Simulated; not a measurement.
Single-point calculation, with input and output: Mg30CaO32 (part 1 of 2)

System: Mg30CaO32 (defect cell, 63 atoms in the cell).
Method: DFT, HSE06, PAW, plane waves (unnamed code).

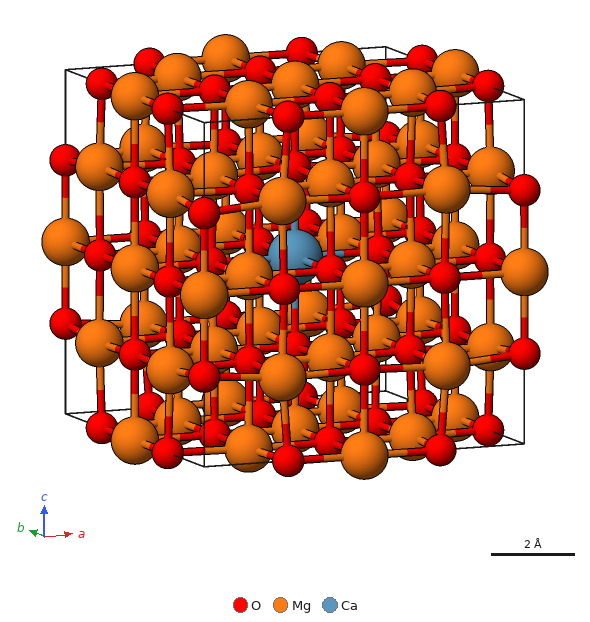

Figure 1. The structure (ball-and-stick view of the cell of the calculation, seen slightly off an axis).

**The input**
```yaml
crystal:
  lattice:
    - [8.428808, 0.000000, 0.000000]
    - [0.000000, 8.428808, 0.000000]
    - [0.000000, 0.000000, 8.428808]
  atoms:
    - { symbol: O, position: [0.262551, 0.999820, 0.999756] }
    - { symbol: O, position: [0.249389, 0.999785, 0.499900] }
    - { symbol: O, position: [0.249387, 0.499955, 0.999711] }
    - { symbol: O, position: [0.238253, 0.499910, 0.499853] }
    - { symbol: O, position: [0.737392, 0.999476, 0.999432] }
    - { symbol: O, position: [0.750531, 0.999521, 0.499313] }
    - { symbol: O, position: [0.750537, 0.499360, 0.999467] }
    - { symbol: O, position: [0.761661, 0.499392, 0.499334] }
    - { symbol: O, position: [0.000143, 0.262208, 0.999756] }
    - { symbol: O, position: [0.000097, 0.249096, 0.499884] }
    - { symbol: O, position: [0.999782, 0.737105, 0.999433] }
    - { symbol: O, position: [0.999822, 0.750234, 0.499328] }
    - { symbol: O, position: [0.500240, 0.249095, 0.999709] }
    - { symbol: O, position: [0.500207, 0.237964, 0.499855] }
    - { symbol: O, position: [0.499690, 0.750208, 0.999462] }
    - { symbol: O, position: [0.499709, 0.761353, 0.499348] }
    - { symbol: O, position: [0.000114, 0.999818, 0.262186] }
    - { symbol: O, position: [0.999796, 0.999504, 0.737017] }
    - { symbol: O, position: [0.000095, 0.499940, 0.249009] }
    - { symbol: O, position: [0.999828, 0.499365, 0.750174] }
    - { symbol: O, position: [0.500249, 0.999773, 0.249012] }
    - { symbol: O, position: [0.499683, 0.999525, 0.750169] }
    - { symbol: O, position: [0.500191, 0.499904, 0.237881] }
    - { symbol: O, position: [0.499713, 0.499419, 0.761296] }
    - { symbol: O, position: [0.250063, 0.249755, 0.249695] }
    - { symbol: O, position: [0.249775, 0.249480, 0.750154] }
    - { symbol: O, position: [0.249770, 0.750226, 0.249390] }
    - { symbol: O, position: [0.249395, 0.749844, 0.749795] }
    - { symbol: O, position: [0.750515, 0.249474, 0.249391] }
    - { symbol: O, position: [0.750147, 0.249095, 0.749789] }
    - { symbol: O, position: [0.750135, 0.749826, 0.249046] }
    - { symbol: O, position: [0.749863, 0.749562, 0.749474] }
    - { symbol: Mg, position: [0.999974, 0.999643, 0.499599] }
    - { symbol: Mg, position: [0.999957, 0.499640, 0.999577] }
    - { symbol: Mg, position: [0.999955, 0.499689, 0.499606] }
    - { symbol: Mg, position: [0.499964, 0.999668, 0.999575] }
    - { symbol: Mg, position: [0.499942, 0.999664, 0.499575] }
    - { symbol: Mg, position: [0.499997, 0.499636, 0.999579] }
    - { symbol: Mg, position: [0.244024, 0.243711, 0.999556] }
    - { symbol: Mg, position: [0.246496, 0.246204, 0.500191] }
    - { symbol: Mg, position: [0.243498, 0.756137, 0.999589] }
    - { symbol: Mg, position: [0.246363, 0.753264, 0.499582] }
    - { symbol: Mg, position: [0.756470, 0.243153, 0.999589] }
    - { symbol: Mg, position: [0.753573, 0.246073, 0.499589] }
    - { symbol: Mg, position: [0.755850, 0.755595, 0.999614] }
    - { symbol: Mg, position: [0.753415, 0.753132, 0.499001] }
    - { symbol: Mg, position: [0.243991, 0.999644, 0.243608] }
    - { symbol: Mg, position: [0.243487, 0.999670, 0.756060] }
    - { symbol: Mg, position: [0.246507, 0.500262, 0.246114] }
    - { symbol: Mg, position: [0.246372, 0.499661, 0.753207] }
    - { symbol: Mg, position: [0.756442, 0.999655, 0.243151] }
    - { symbol: Mg, position: [0.755878, 0.999656, 0.755506] }
    - { symbol: Mg, position: [0.753587, 0.499662, 0.245981] }
    - { symbol: Mg, position: [0.753409, 0.499058, 0.753038] }
    - { symbol: Mg, position: [0.999955, 0.243706, 0.243658] }
    - { symbol: Mg, position: [0.999968, 0.243181, 0.756035] }
    - { symbol: Mg, position: [0.999956, 0.756124, 0.243107] }
    - { symbol: Mg, position: [0.999962, 0.755621, 0.755546] }
    - { symbol: Mg, position: [0.500564, 0.246211, 0.246122] }
    - { symbol: Mg, position: [0.499976, 0.246048, 0.753186] }
    - { symbol: Mg, position: [0.499942, 0.753281, 0.245976] }
    - { symbol: Mg, position: [0.499340, 0.753098, 0.753038] }
    - { symbol: Ca, position: [0.499967, 0.499672, 0.499571] }
  symmetry: { detect: false }
kpoints:
  mp_grid: { grid: [1, 1, 1], shift: [0.25, 0.25, 0.25] }
hamiltonian:
  xc: hse06
scf:
  occupations: { method: fermi_dirac, width: 0.01 }
output:
  forces: true
  eigenvalues: true
  populations: true
  eigenstates: { kpoints: [[0.25, 0.25, 0.25]], e_range: [-6.0, 6.0], localisation: true }
```

Machine: 8 threads of Intel Xeon @ 2.50GHz, 14 GiB of memory available, shared host.

Launch command:
```bash
dft run in.yaml --threads 8 --pin off --max-ram 13300MiB --runs-dir r --events-out ev --progress --plain
```

**Log**
```
Pseudopotentials: kind: paw
Functional definition: HSE06
  parameter a = 0.25
  parameter omega = 0.11/bohr
  exchange = pbe_x - a*pbe_x_sr(omega) + a*exact_x_sr(omega)
  correlation = pbe_c
Crystal: 63 atoms, lattice volume = 598.823 Å³
Basis set: ecut = 420 eV, 11753 PW (Γ), exchange–correlation on 120×120×120 points (8 copies of the dense FFT grid, shifted against one another)
Bands: 314, of which v1, the nominal top of the filled ones, is band 251 counted from 1 (250 counted from 0)
Symmetry: 1 space group operations
k-points: 1
Non-local potential: O, projectors of the file, l = 0: 2, l = 1: 2, l = 2: 1
Non-local potential: Mg, projectors of the file, l = 0: 3, l = 1: 2, l = 2: 1
Non-local potential: Ca, projectors of the file, l = 0: 3, l = 1: 2, l = 2: 2
PAW form: soft (Blöchl's): semilocal exchange-correlation on the pseudo side does not see the compensation charge
PAW frozen core: O, regenerated for the run's functional, and the local potential with it (the file was generated under x = pbe(κ = 0.804, μ = 0.2195149727645171), c = pbe(β = 0.06672455060314922))
PAW frozen core: Mg, regenerated for the run's functional, and the local potential with it (the file was generated under x = pbe(κ = 0.804, μ = 0.2195149727645171), c = pbe(β = 0.06672455060314922))
PAW frozen core: Ca, regenerated for the run's functional, and the local potential with it (the file was generated under x = pbe(κ = 0.804, μ = 0.2195149727645171), c = pbe(β = 0.06672455060314922))
PAW one-centre angular grid: O, 110 points (default); XC on 96 Gauss nodes
PAW one-centre angular grid: Mg, 110 points (default); XC on 96 Gauss nodes
PAW one-centre angular grid: Ca, 110 points (default); XC on 64 Gauss nodes
Initial density: superposition of atomic densities (neutral atoms: chi_scale 0, normalization atom), corrected by the library's trained network
Initial wavefunctions: pseudopotential atomic-orbital guess
Functional: x = pbe(κ = 0.804, μ = 0.2195149727645171), c = pbe(β = 0.06672455060314922), warm-up for x = pbe(κ = 0.804, μ = 0.2195149727645171) + 0.25 (exact − pbe) at short range (hse, ω = 0.20786987370883472 Å⁻¹), c = pbe(β = 0.06672455060314922); HSE06 as pw.x's `hse` composes it (authors' and Libxc's form: `xc: wpbeh`)
SCF iter   1: F=—  HF=-77772.886971 eV  |F-HF|=—  |Δ(HF+E_count)|=         —  Δρ=1.49e-2  dr2=1.99e0  ethr=1.77e-3  ⟨swp⟩=19.0  Hψ=1489  notcnv=0
preconditioner: auto → Kerker (q_TF=auto, 2.649 Å⁻¹)  [metal: Δε(μ)=0.001 eV  Ē_g=15.903 eV  σ=0.010 eV  W_gap=0.02  n_scr=178 (ndim 8)  ℏωp=24.5 eV  f_vac=0.007  D(μ)=99.97/eV (n_scr^D=1742)]
SCF iter   2: F=—  HF=-77772.688679 eV  |F-HF|=—  |Δ(HF+E_count)|=   1.98e-1  Δρ=5.92e-3  dr2=6.76e-1  ethr=3.96e-4  ⟨swp⟩=4.0  Hψ=653  notcnv=0
SCF iter   3: F=—  HF=-77772.611763 eV  |F-HF|=—  |Δ(HF+E_count)|=   7.69e-2  Δρ=2.30e-3  dr2=1.17e-1  ethr=1.35e-4  ⟨swp⟩=15.0  Hψ=742  notcnv=0
SCF iter   4: F=—  HF=-77772.590936 eV  |F-HF|=—  |Δ(HF+E_count)|=   2.08e-2  Δρ=2.02e-3  dr2=6.95e-2  ethr=2.33e-5  ⟨swp⟩=9.0  Hψ=785  notcnv=0  defer=11
SCF iter   5: F=—  HF=-77772.583259 eV  |F-HF|=—  |Δ(HF+E_count)|=   7.68e-3  Δρ=1.81e-3  dr2=2.44e-2  ethr=1.38e-5  ⟨swp⟩=11.0  Hψ=756  notcnv=0  defer=4
SCF iter   6: F=—  HF=-77772.580788 eV  |F-HF|=—  |Δ(HF+E_count)|=   2.47e-3  Δρ=7.59e-4  dr2=3.89e-3  ethr=4.85e-6  ⟨swp⟩=11.0  Hψ=809  notcnv=0  defer=5
SCF iter   7: F=—  HF=-77772.580532 eV  |F-HF|=—  |Δ(HF+E_count)|=   2.57e-4  Δρ=1.94e-4  dr2=6.45e-4  ethr=7.74e-7  ⟨swp⟩=8.0  Hψ=691  notcnv=0  defer=5
SCF iter   8: F=—  HF=-77772.580502 eV  |F-HF|=—  |Δ(HF+E_count)|=   2.98e-5  Δρ=1.05e-4  dr2=1.47e-4  ethr=1.28e-7  ⟨swp⟩=5.0  Hψ=710  notcnv=0  defer=5
iter 9 solved again at ethr=2.47e-9 eV; its pass at ethr=2.93e-8 eV (dr2=1.24e-5 eV) is discarded
SCF iter   9: F=—  HF=-77772.580485 eV  |F-HF|=—  |Δ(HF+E_count)|=   1.71e-5  Δρ=3.17e-5  dr2=1.21e-5  ethr=2.47e-9  ⟨swp⟩=4.0  Hψ=1191  notcnv=0  defer=5
SCF iter  10: F=—  HF=-77772.580482 eV  |F-HF|=—  |Δ(HF+E_count)|=   2.35e-6  Δρ=1.75e-5  dr2=2.80e-6  ethr=2.40e-9  ⟨swp⟩=5.0  Hψ=614  notcnv=0  defer=2
SCF iter  11: F=—  HF=-77772.580482 eV  |F-HF|=—  |Δ(HF+E_count)|=   4.65e-7  Δρ=1.96e-5  dr2=1.57e-6  ethr=5.57e-10  ⟨swp⟩=4.0  Hψ=621  notcnv=0  defer=2
SCF iter  12: F=—  HF=-77772.580482 eV  |F-HF|=—  |Δ(HF+E_count)|=   8.44e-8  Δρ=8.72e-6  dr2=3.75e-7  ethr=3.14e-10  ⟨swp⟩=3.0  Hψ=570  notcnv=0  defer=2
SCF iter  13: F=—  HF=-77772.580482 eV  |F-HF|=—  |Δ(HF+E_count)|=   2.68e-9  Δρ=1.96e-6  dr2=6.03e-8  ethr=7.46e-11  ⟨swp⟩=4.0  Hψ=574  notcnv=0  defer=2
SCF iter  14: F=—  HF=-77772.580482 eV  |F-HF|=—  |Δ(HF+E_count)|=   7.44e-9  Δρ=1.11e-6  dr2=1.71e-8  ethr=1.20e-11  ⟨swp⟩=4.0  Hψ=608  notcnv=0  defer=1
SCF iter  15: F=—  HF=-77772.580482 eV  |F-HF|=—  |Δ(HF+E_count)|=  3.93e-10  Δρ=1.13e-6  dr2=6.50e-9  ethr=4.51e-12 (applied; sched 3.41e-12)  ⟨swp⟩=4.0  Hψ=573  notcnv=0  defer=1
SCF iter  16: F=—  HF=-77772.580482 eV  |F-HF|=—  |Δ(HF+E_count)|=  3.78e-10  Δρ=4.35e-7  dr2=1.17e-9  ethr=4.51e-12 (applied; sched 1.30e-12)  ⟨swp⟩=3.0  Hψ=569  notcnv=0  defer=1
SCF iter  17: F=-77772.580482 eV  HF=-77772.580482 eV  |F-HF|=1.75e-10  |Δ(HF+E_count)|=  1.46e-11  Δρ=1.78e-7  dr2=2.66e-10  ethr=4.71e-12 (applied; sched 1.00e-12)  ⟨swp⟩=17.0  Hψ=582  notcnv=0
SCF 1 converged in 17 iterations: F = -77772.580482 eV  dr2 = 2.66e-10
  greatest PAW one-centre occupation: 1.000 electrons in one spin orbital (limit 2), on the Mg atom at site 32 (counted from 0), in its partial waves of l = 0
Initial density: handed on by an earlier stage of this run
Initial wavefunctions: those handed on with the density
Functional: x = pbe(κ = 0.804, μ = 0.2195149727645171) + 0.25 (exact − pbe) at short range (hse, ω = 0.20786987370883472 Å⁻¹), c = pbe(β = 0.06672455060314922); HSE06 as pw.x's `hse` composes it (authors' and Libxc's form: `xc: wpbeh`)
Exchange kernel: α = 0.2500, screened, ω = 0.2079 Å⁻¹, Wigner–Seitz truncation, v(0) = 811.1727 eV·Å³, q-mesh 1×1×1, nearest image of the exchange supercell L = 8.43 Å, pair-density grid 45×45×45, without the augmentation charges, whose exchange is taken in its separable form (sized by the pseudopotential files, 60×60×60 at the most), smooth part of the exchange summed in real space on grids 42×48
Frozen-core exchange: fock
preconditioner: auto → Kerker (q_TF=auto, 2.649 Å⁻¹)  [metal: Δε(μ)=0.000 eV  Ē_g=18.352 eV  σ=0.010 eV  W_gap=0.01  n_scr=178 (ndim 8)  ℏωp=24.5 eV  f_vac=0.006  D(μ)=99.98/eV (n_scr^D=1742)]
Mixer restart at iter 28: flushing history
Mixer restart at iter 32: flushing history
hybrid outer 1: dexx = +1.204e-1 eV, tail = 1.21e-1 eV
preconditioner: auto → none  [insulator: Δε(μ)=0.359 eV  Ē_g=18.348 eV  σ=0.010 eV  W_gap=1.00  n_scr=178 (ndim 8)  ℏωp=24.5 eV  f_vac=0.007  D(μ)=0.00/eV (n_scr^D=0)]
SCF iter  10: F=—  HF=-77777.536929 eV  |F-HF|=—  |Δ(HF+E_count)|=   5.82e-6  Δρ=3.01e-5  dr2=1.12e-5  ethr=6.88e-9  ⟨swp⟩=4.0  Hψ=612  notcnv=0  defer=5
SCF iter  11: F=—  HF=-77777.536939 eV  |F-HF|=—  |Δ(HF+E_count)|=   9.94e-6  Δρ=6.68e-5  dr2=4.56e-5  ethr=9.67e-10  ⟨swp⟩=7.0  Hψ=788  notcnv=0  defer=3  recentre
SCF iter  12: F=—  HF=-77777.536939 eV  |F-HF|=—  |Δ(HF+E_count)|=   9.49e-8  Δρ=4.08e-5  dr2=1.91e-5  ethr=9.67e-10  ⟨swp⟩=10.0  Hψ=746  notcnv=0
SCF iter  13: F=—  HF=-77777.536940 eV  |F-HF|=—  |Δ(HF+E_count)|=   6.09e-7  Δρ=1.88e-5  dr2=3.92e-6  ethr=9.67e-10  ⟨swp⟩=4.0  Hψ=647  notcnv=0  defer=7
SCF iter  14: F=-77777.536940 eV  HF=-77777.536941 eV  |F-HF|=1.04e-6  |Δ(HF+E_count)|=   8.99e-7  Δρ=1.49e-5  dr2=1.55e-6  ethr=5.30e-10  ⟨swp⟩=8.0  Hψ=701  notcnv=0  defer=5
SCF 3 stopped early in 14 iterations: F = -77777.536940 eV  dr2 = 1.55e-6
  Residual-converged pass: ⟨swp⟩=3.0  Hψ=743  notcnv=0  max |occ|·‖R‖ = 4.7e-6 eV (tolerance 6.7e-6 eV)  dr2=1.56e-6  dr2_onsite=4.97e-8  max |Δocc| = 3.6e-15
hybrid outer 1: dexx = +4.145e-3 eV, tail = 4.11e-6 eV
```

Run time: the HSE06 single point behind this (63 atoms in its input) needed 6 min of wall time on 8 threads of Intel Xeon Platinum 8259CL. The machine was shared, so the time is rough. The unnamed code was a development build.
